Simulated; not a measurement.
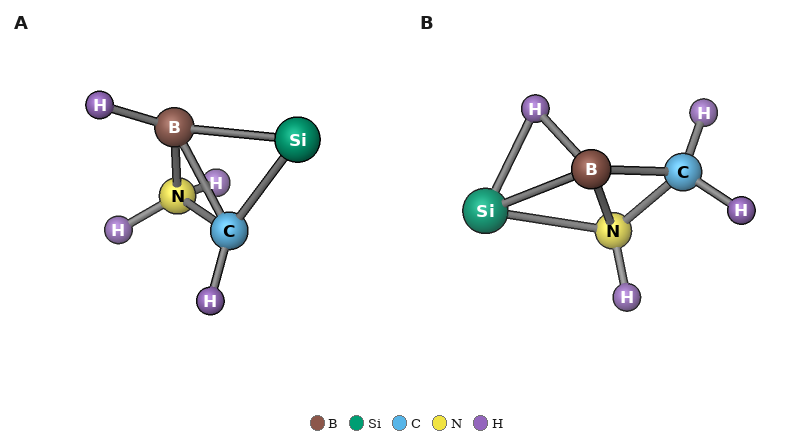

2 stationary structures of one formula. Geometries: PBE0-D4/def2-TZVP. Electronic energies: B3LYP-D4/def2-TZVPP, without zero-point energy. No frequency run is at hand to confirm each as a minimum. Each is one conformer, not always the lowest.

### Which is lowest in energy, and by how much?

A is lowest (C1); B lies 49.8 kJ/mol above it (C1).

Of two timed runs behind this (B3LYP-D4/def2-TZVPP; inputs of 8 atoms), the shorter took 3 s of wall time and the longer 3.1 s, on 2 threads of Arm Neoverse V1. The hosts were shared, and the program was a development build.
